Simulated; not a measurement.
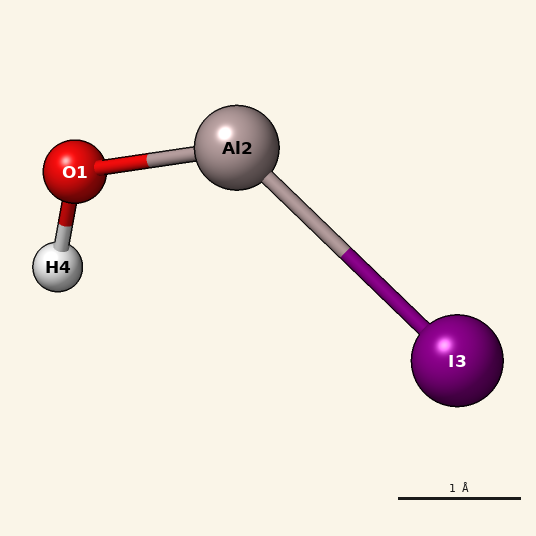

Atoms carry their numbers in the input. State: neutral, doublet. The geometry was computed by an optimisation with PBE-D4/def2-SVP. No frequency run is at hand to confirm it as a minimum.

Give these bond angles: Al2–O1–H4, O1–Al2–I3.

```csv
angle,degrees
Al2–O1–H4,124.3
O1–Al2–I3,122.8
```

Time and hardware: the calculation behind this (4 atoms in its input) took 54 s (wall time) on 2 threads of Arm Neoverse V1. The host was shared, so the time is rough. The program was a development build.
